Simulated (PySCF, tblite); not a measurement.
**C₄H₉FSeSi: geometry, infrared bands and NMR shifts**

What infrared bands and NMR shifts should C₄H₉FSeSi (`C=C[C@H]([SeH])C[SiH2]F`) show?

Computed with tblite 0.8.0 and PySCF 2.14.0, with density-fitted response routines of our own, on a single molecule in the gas phase. Atoms are numbered from 0 throughout.

## Step 1: The starting structure

16 atoms, charge 0, multiplicity 1; geometry from: force field or distance geometry start.

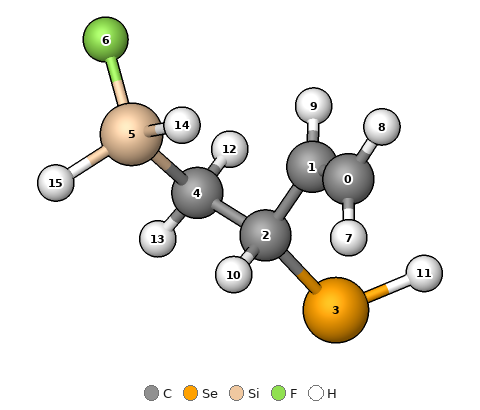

The starting geometry (carbon grey, selenium orange, silicon light orange, fluorine green, hydrogen white), atoms numbered.

## Step 2: Geometry optimisation with GFN2-xTB

The job: settings as JSON, then the geometry in Å.

```
{"job": {"kind": "relax", "xc": "GFN2-xTB", "basis": "xTB"}, "charge": 0, "multiplicity": 1}
C     -1.608900     1.365200     0.510900
C     -0.875200     0.299300     0.563600
C     -0.407400    -0.362400    -0.679300
Se    -1.701200    -1.550400    -1.454200
C      0.913600    -1.022900    -0.330300
Si     2.036700     0.366300     0.213300
F      2.939200    -0.119300     1.550400
H     -1.948800     1.856200    -0.393000
H     -1.928000     1.819400     1.450100
H     -0.553800    -0.165600     1.508200
H     -0.199200     0.430900    -1.447200
H     -2.832900    -1.941000    -0.472800
H      0.707300    -1.738300     0.507000
H      1.360500    -1.537100    -1.198700
H      1.174400     1.517900     0.553300
H      2.916000     0.790900    -0.892700
```

Command:

```bash
> OMP_NUM_THREADS=1 python probes_run.py task.json out
```

This one command runs all jobs of the session in turn.

The log of the run:

```text
step      E/eV     max force
  0    -619.96388    2.388
  1    -620.17571    2.011
  2    -620.31499    0.986
  3    -620.37823    0.654
  4    -620.44202    0.594
  5    -620.47905    0.678
  6    -620.54020    0.662
  7    -620.56628    0.495
  8    -620.58568    0.354
  9    -620.59736    0.336
 10    -620.61070    0.417
 11    -620.62401    0.309
 12    -620.63650    0.334
 13    -620.64777    0.287
 14    -620.65995    0.338
 15    -620.67396    0.308
 16    -620.68707    0.364
 17    -620.69731    0.279
 18    -620.70492    0.228
 19    -620.71148    0.212
 20    -620.71854    0.229
 21    -620.72554    0.223
 22    -620.73043    0.208
 23    -620.73358    0.173
 24    -620.73585    0.117
 25    -620.73756    0.131
 26    -620.73896    0.085
 27    -620.73988    0.078
 28    -620.74053    0.073
 29    -620.74126    0.096
 30    -620.74207    0.085
 31    -620.74265    0.050
 32    -620.74296    0.041
 33    -620.74317    0.050
 34    -620.74346    0.059
 35    -620.74386    0.059
 36    -620.74430    0.053
 37    -620.74473    0.063
 38    -620.74521    0.062
 39    -620.74592    0.078
 40    -620.74689    0.082
 41    -620.74780    0.070
 42    -620.74860    0.068
 43    -620.74951    0.083
 44    -620.75080    0.121
 45    -620.75291    0.149
 46    -620.75556    0.125
 47    -620.75845    0.123
 48    -620.76149    0.116
 49    -620.76239    0.341
 50    -620.76524    0.178
 51    -620.76865    0.124
 52    -620.77089    0.110
 53    -620.77297    0.145
 54    -620.77517    0.136
 55    -620.77728    0.216
 56    -620.78054    0.110
 57    -620.78236    0.088
 58    -620.78395    0.084
 59    -620.78525    0.107
 60    -620.78695    0.128
 61    -620.78873    0.101
 62    -620.78974    0.063
 63    -620.79037    0.052
 64    -620.79084    0.050
 65    -620.79133    0.049
 66    -620.79172    0.046
 67    -620.79212    0.041
 68    -620.79251    0.037
 69    -620.79289    0.043
 70    -620.79322    0.040
 71    -620.79349    0.029
 72    -620.79371    0.030
 73    -620.79390    0.032
 74    -620.79408    0.035
 75    -620.79423    0.026
 76    -620.79436    0.025
 77    -620.79447    0.026
 78    -620.79459    0.024
 79    -620.79471    0.024
 80    -620.79485    0.024
 81    -620.79499    0.035
 82    -620.79516    0.039
 83    -620.79532    0.029
 84    -620.79545    0.022
 85    -620.79558    0.030
 86    -620.79574    0.036
 87    -620.79600    0.046
 88    -620.79630    0.046
 89    -620.79658    0.040
 90    -620.79687    0.053
 91    -620.79728    0.061
 92    -620.79802    0.076
 93    -620.79925    0.113
 94    -620.80072    0.116
 95    -620.80200    0.082
 96    -620.80161    0.179
 97    -620.80272    0.080
 98    -620.80313    0.041
 99    -620.80338    0.043
100    -620.80431    0.064
101    -620.80471    0.051
102    -620.80504    0.054
103    -620.80641    0.086
104    -620.80713    0.051
105    -620.80769    0.051
106    -620.80814    0.045
107    -620.80836    0.046
108    -620.80871    0.043
109    -620.80923    0.052
110    -620.80959    0.048
111    -620.80982    0.049
112    -620.80992    0.021
113    -620.80998    0.023
114    -620.81004    0.026
115    -620.81014    0.023
116    -620.81023    0.021
117    -620.81030    0.020
118    -620.81035    0.015
119    -620.81038    0.013
120    -620.81040    0.013
121    -620.81044    0.014
122    -620.81048    0.019
123    -620.81053    0.021
124    -620.81059    0.016
125    -620.81066    0.017
126    -620.81072    0.018
127    -620.81078    0.023
128    -620.81082    0.019
129    -620.81086    0.015
130    -620.81090    0.014
131    -620.81095    0.018
132    -620.81103    0.030
133    -620.81116    0.038
134    -620.81136    0.037
135    -620.81160    0.034
136    -620.81181    0.027
137    -620.81193    0.026
138    -620.81199    0.018
139    -620.81204    0.014
140    -620.81208    0.014
141    -620.81212    0.016
142    -620.81215    0.015
143    -620.81218    0.012
144    -620.81222    0.016
145    -620.81226    0.017
146    -620.81231    0.017
147    -620.81234    0.013
148    -620.81237    0.014
149    -620.81238    0.013
150    -620.81239    0.010
151    -620.81240    0.009
```

Step by step: (not every step is listed)

```
step  energy from step 0 (eV)  largest force (eV/Å)
   0                   0.0000                2.3877
   1                  -0.2118                2.0115
   2                  -0.3511                0.9856
   3                  -0.4144                0.6542
   4                  -0.4781                0.5942
   5                  -0.5152                0.6780
   6                  -0.5763                0.6617
   7                  -0.6024                0.4948
   8                  -0.6218                0.3539
  21                  -0.7617                0.2234
  34                  -0.7796                0.0588
  47                  -0.7946                0.1231
  60                  -0.8231                0.1282
  73                  -0.8300                0.0324
  86                  -0.8319                0.0362
  99                  -0.8395                0.0429
 112                  -0.8460                0.0209
 125                  -0.8468                0.0175
 138                  -0.8481                0.0181
 146                  -0.8484                0.0169
 147                  -0.8485                0.0134
 148                  -0.8485                0.0139
 149                  -0.8485                0.0130
 150                  -0.8485                0.0103
 151                  -0.8485                0.0087
```

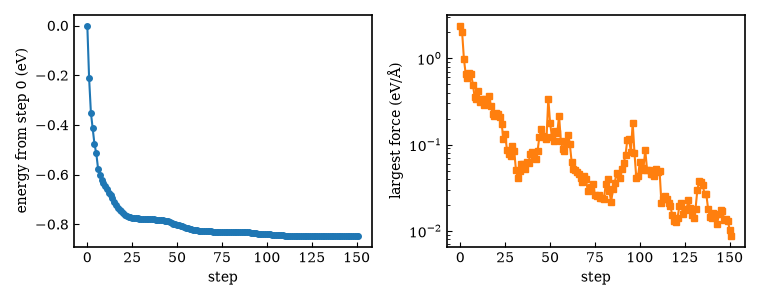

Energy and largest force along the relaxation.

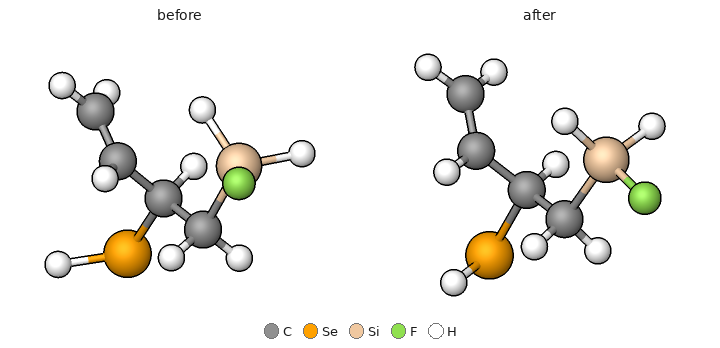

The geometry before (left) and after (right).

Distances of close pairs at the start and the end, largest changes first:

```
   bond  before (Å)  after (Å)  change (Å)
 C2–Se3       1.920      2.024      +0.105
Se3–H11       1.548      1.448      -0.100
 Si5–F6       1.685      1.611      -0.073
 C4–Si5       1.867      1.901      +0.034
 C2–H10       1.124      1.093      -0.030
 C4–H12       1.120      1.094      -0.027
  C0–C1       1.295      1.322      +0.027
Si5–H14       1.478      1.454      -0.024
```

The final coordinates are the input of the step that follows.

## Step 3: Harmonic vibrations with GFN2-xTB

The job: settings as JSON, then the geometry in Å.

```
{"job": {"kind": "ir", "xc": "GFN2-xTB", "basis": "xTB"}, "charge": 0, "multiplicity": 1}
C     -1.663871     1.623693     0.354691
C     -1.194836     0.391060     0.440230
C     -0.505564    -0.319507    -0.664514
Se    -1.766504    -1.732840    -1.378957
C      0.810085    -0.945059    -0.244682
Si     2.088880     0.357096     0.288411
F      3.421738    -0.464613     0.669353
H     -1.565056     2.204785    -0.547441
H     -2.165532     2.100303     1.178975
H     -1.308655    -0.179659     1.353681
H     -0.373433     0.338669    -1.527643
H     -1.817374    -2.468443    -0.132556
H      0.633292    -1.644987     0.577157
H      1.214712    -1.532947    -1.072679
H      1.710395     1.054580     1.507005
H      2.474124     1.226815    -0.812442
```

The log of the run:

```text
mode    cm-1     km/mol
  1      38.9      3.70
  2      64.7      0.26
  3      78.2      1.06
  4     103.6      4.43
  5     154.2     14.98
  6     193.1      1.64
  7     213.8      8.96
  8     228.2      1.08
  9     292.2      0.40
 10     437.7      0.74
 11     476.7     63.45
 12     531.3      0.18
 13     573.2     30.21
 14     650.0     22.89
 15     708.5    123.13
 16     728.7     56.18
 17     761.6    104.54
 18     774.5    213.03
 19     790.7     49.25
 20     824.4    286.38
 21     892.9     12.73
 22     914.1     15.93
 23    1011.9     16.01
 24    1027.3      6.69
 25    1103.8     34.93
 26    1147.6     16.15
 27    1193.6     12.10
 28    1229.7     55.30
 29    1273.2     31.53
 30    1303.9      5.50
 31    1412.1      1.28
 32    1461.2      3.68
 33    1697.0      4.05
 34    2036.2    406.15
 35    2328.7    349.91
 36    2346.6    115.99
 37    2937.7     11.60
 38    2949.5     40.22
 39    2965.3     13.65
 40    3047.0     24.72
 41    3102.3     13.43
 42    3131.7     32.04
```

The strongest bands and the atoms that carry them (share of the mass-weighted mode):

```
cm⁻¹  km/mol                                  atoms
 477    63.5           H15 36 %, H14 36 %, Si5 12 %
 708   123.1  H14 20 %, H15 19 %, H11 17 %, C2 12 %
 762   104.5            H14 36 %, H15 32 %, C4 11 %
 774   213.0  C4 23 %, Si5 18 %, H15 16 %, H14 11 %
 824   286.4                      F6 50 %, Si5 43 %
2036   406.1                               H11 99 %
2329   349.9                     H15 66 %, H14 29 %
2347   116.0                     H14 68 %, H15 30 %
```

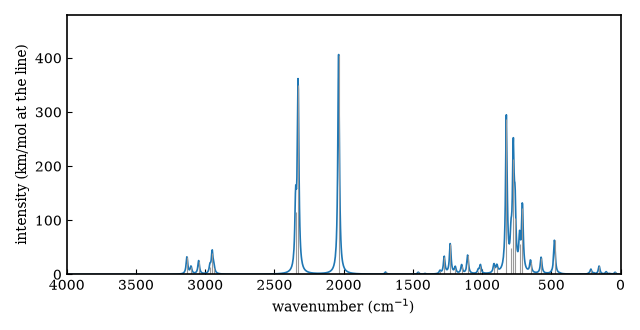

The infrared spectrum from these modes, unscaled. Lines are broadened to a width of 14 cm⁻¹ (Lorentzian).

## Step 4: Nuclear shieldings: PBE0/pcSseg-1

The job, as its differences from that of step 3:

```diff
@@ -1,2 +1,2 @@
-{"job": {"kind": "ir", "xc": "GFN2-xTB", "basis": "xTB"}, "charge": 0, "multiplicity": 1}
+{"job": {"kind": "nmr", "xc": "PBE0", "basis": "pcSseg-1"}, "charge": 0, "multiplicity": 1}
 C     -1.663871     1.623693     0.354691
```

With the program's defaults for keys left out, this is: GIAO PBE0/pcSseg-1 NMR shielding, non-relativistic, gas phase.

The log of the run:

```text
coarse grid: 62016 points
cycle   1  E = -2947.6887605825  dE = -4.297e-01  |g| = 8.815e-01  |ddm| = 3.652e+00
cycle   2  E = -2947.6441684657  dE =  4.459e-02  |g| = 9.222e-01  |ddm| = 1.163e+00
cycle   3  E = -2947.7625867767  dE = -1.184e-01  |g| = 2.057e-01  |ddm| = 7.985e-01
cycle   4  E = -2947.7682640591  dE = -5.677e-03  |g| = 4.375e-02  |ddm| = 1.529e-01
cycle   5  E = -2947.7685637968  dE = -2.997e-04  |g| = 1.484e-02  |ddm| = 4.395e-02
cycle   6  E = -2947.7686204565  dE = -5.666e-05  |g| = 4.500e-03  |ddm| = 1.807e-02
cycle   7  E = -2947.7686253385  dE = -4.882e-06  |g| = 1.130e-03  |ddm| = 4.348e-03
final grid: 129784 points
cycle   8  E = -2947.7686785173  dE =  2.228e-07  |g| = 1.594e-03  |ddm| = 3.143e-03
cycle   9  E = -2947.7686776109  dE =  9.064e-07  |g| = 2.488e-03  |ddm| = 3.343e-03
cycle  10  E = -2947.7686791390  dE = -1.528e-06  |g| = 2.643e-04  |ddm| = 2.041e-03
cycle  11  E = -2947.7686791572  dE = -1.822e-08  |g| = 4.268e-05  |ddm| = 2.672e-04
cycle  12  E = -2947.7686791574  dE = -2.515e-10  |g| = 7.768e-06  |ddm| = 3.428e-05
converged SCF energy = -2947.7686791574

GIAO shielding tensors (ppm)
atom      isotropic    diamagn.    paramagn.     s11        s22        s33       span
  0 C       68.875     253.840    -184.964    -36.776     83.755    159.647    196.423
  1 C       33.640     257.474    -223.833    -91.052     50.051    141.922    232.975
  2 C      137.452     245.481    -108.028    124.282    137.137    150.939     26.657
  3 Se    1406.647    2998.174   -1591.527    599.419   1446.363   2174.160   1574.741
  4 C      154.086     252.856     -98.770    128.829    149.876    183.554     54.725
  5 Si     346.602     876.602    -530.000    304.857    330.333    404.615     99.758
  6 F      396.009     464.870     -68.861    370.647    392.664    424.717     54.070
  7 H       26.440      31.500      -5.059     22.557     25.714     31.051      8.493
  8 H       26.598      29.452      -2.854     23.666     25.374     30.755      7.089
  9 H       25.718      33.074      -7.356     21.728     25.812     29.614      7.886
 10 H       28.622      32.627      -4.005     24.844     27.627     33.396      8.552
 11 H       29.031      30.521      -1.490     21.834     27.260     37.999     16.165
 12 H       30.117      32.237      -2.120     26.182     30.739     33.430      7.248
 13 H       29.531      30.833      -1.302     24.676     29.862     34.054      9.378
 14 H       26.651      29.314      -2.664     22.508     27.163     30.281      7.773
 15 H       26.678      29.145      -2.467     22.944     26.140     30.948      8.004
```

It took 63 s on 1 thread of Arm Neoverse N1, shared host; peak memory 0.81 GiB.

The references, computed at this level on geometries of the same kind, shield at (ppm): 1H TMS 31.72, 13C TMS 186.9, 29Si TMS 349.2, 19F CFCl3 170.9, 77Se Me2Se 1758. Their shielding less the atom's gives the shift. The references are single molecules in the gas phase, so shifts against H2O, NH3, PH3, H3PO4 or CFCl3 are not on the usual liquid scales and can be off by tens of ppm.

```
atoms                                 environment  σ (ppm)  δ (ppm)
   C1                                   alkene CH     33.6    153.3
   C0                        terminal =CH2 carbon     68.9    118.0
   C2                 allylic sp3 CH bonded to Se    137.5     49.5
   C4                        sp3 CH2 bonded to Si    154.1     32.8
   H9                    hydrogen on an alkene CH    25.72     6.00
   H7          hydrogen on a terminal =CH2 carbon    26.44     5.28
   H8          hydrogen on a terminal =CH2 carbon    26.60     5.12
  H14        hydrogen on a silicon bonded to C, F    26.65     5.07
  H15        hydrogen on a silicon bonded to C, F    26.68     5.04
  H10  hydrogen on an allylic sp3 CH bonded to Se    28.62     3.09
  H11          hydrogen on a selenium bonded to C    29.03     2.69
  H13         hydrogen on an sp3 CH2 bonded to Si    29.53     2.19
  H12         hydrogen on an sp3 CH2 bonded to Si    30.12     1.60
  Se3                     selenium bonded to C, H     1407      352
  Si5                 silicon bonded to C, F, 2 H    346.6      2.6
   F6                       fluorine bonded to Si    396.0   -225.1
```

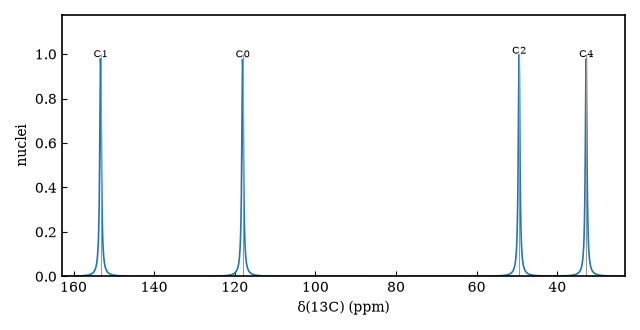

13C lines at the computed shifts, without couplings. Lines are broadened to a width of 0.48 ppm (Lorentzian).

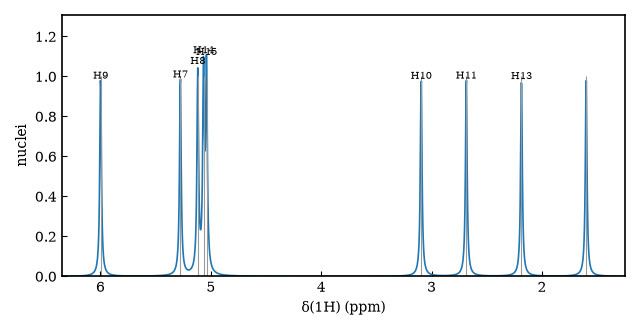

1H lines at the computed shifts, without couplings. Lines are broadened to a width of 0.02 ppm (Lorentzian).

The run also stored atomic charges by several schemes (e):

```
atoms  Mulliken    IAO  Hirshfeld  ESP fit
   C0     -0.12  -0.31      -0.10    -0.36
   C1     -0.14  -0.14      -0.05    -0.35
   C2     -0.39  -0.18      -0.03    -0.01
  Se3     -0.09  -0.02      -0.02    -0.22
   C4     -0.44  -0.56      -0.17    -0.55
  Si5      0.95   1.09       0.43     0.82
   F6     -0.43  -0.54      -0.21    -0.34
```

IAO charges:

C0 -0.31; C1 -0.14; C2 -0.18; Se3 -0.02; C4 -0.56; Si5 1.09; F6 -0.54; H7 0.15; H8 0.16; H9 0.14; H10 0.15; H11 0.04; H12 0.15; H13 0.16; H14 -0.14; H15 -0.15

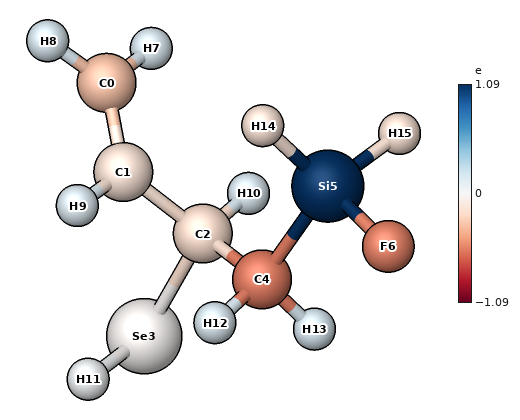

IAO charges, as colours on the atoms.

Mayer bond orders: C0–C1 1.95, C1–C2 0.96, C2–Se3 1.00, C2–C4 0.98, C4–Si5 0.89, Si5–F6 0.91.

## Step 5: Outcome

```
                                 quantity                                                     value
strongest single infrared mode (GFN2-xTB)                                     2036 cm⁻¹, 406 km/mol
             zero-point energy (GFN2-xTB)                                             70.2 kcal/mol
   13C shifts against TMS (PBE0/pcSseg-1)                              153.3, 118.0, 49.5, 32.8 ppm
    1H shifts against TMS (PBE0/pcSseg-1)  6.00, 5.28, 5.12, 5.07, 5.04, 3.09, 2.69, 2.19, 1.60 ppm
77Se shifts against Me2Se (PBE0/pcSseg-1)                                                   352 ppm
  29Si shifts against TMS (PBE0/pcSseg-1)                                                   2.6 ppm
 19F shifts against CFCl3 (PBE0/pcSseg-1)                                                -225.1 ppm
```

What this shows: Over 151 steps the energy fell by 0.849 eV; of the close pairs, C2–Se3 changed most, 1.920 to 2.024 Å. No mode is imaginary among the 42: a minimum at this level. The strongest single mode, at 2036 cm⁻¹, moves mainly H11. GFN2-xTB is a fitted tight-binding method: band positions and strengths are rough. Its intensities can rank the bands wrongly. The most deshielded carbon is C1 (alkene CH), at 153.3 ppm: an sp2 carbon of a C=C bond. H9 (hydrogen on an alkene CH) lies farthest downfield among hydrogen, at 6.00 ppm; olefinic region. At PBE0/pcSseg-1: The largest span, 1575 ppm, is at Se3, where the paramagnetic term is -1592 ppm. Spin-orbit coupling is left out, which matters for shieldings and couplings at and beside the heavy atoms.
